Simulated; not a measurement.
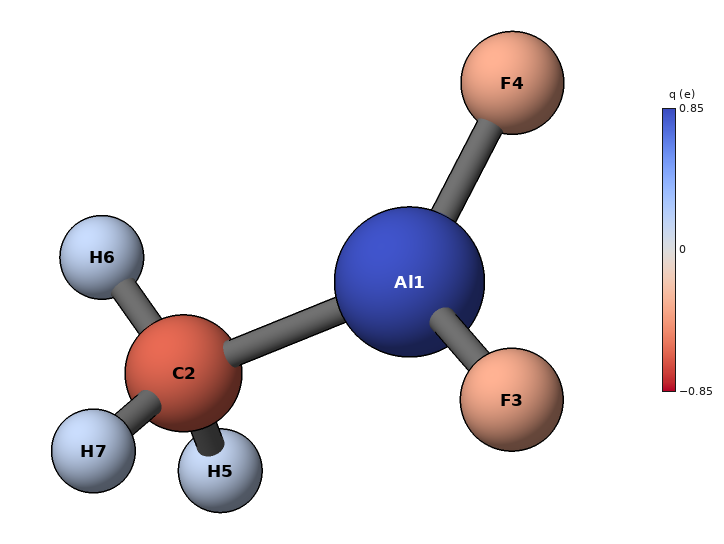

Atoms are coloured by their Mulliken charges. The computed structure is the end point of a PBE0-D4/def2-TZVP optimisation. Level of theory: RKS PBE0-D4/def2-TZVP.

> Which atom carries the highest charge (most positive or least negative)?

Al1 (0.83 e).

> And the lowest?

C2 (−0.61 e).

Give the Mulliken charges atom by atom.

| atom | value (e) |
| --- | --- |
| Al1 | 0.83 |
| C2 | −0.61 |
| F3 | −0.34 |
| F4 | −0.34 |
| H5 | 0.15 |
| H6 | 0.16 |
| H7 | 0.16 |

Mulliken values depend strongly on the basis set and can even reverse the polarity of a bond.

Run time: the PBE0-D4/def2-TZVP relaxation behind this (7 atoms in its input) took 23 s (wall time) on 4 threads of Intel Xeon at 2.5 GHz. The host was shared, and the program was a development build.
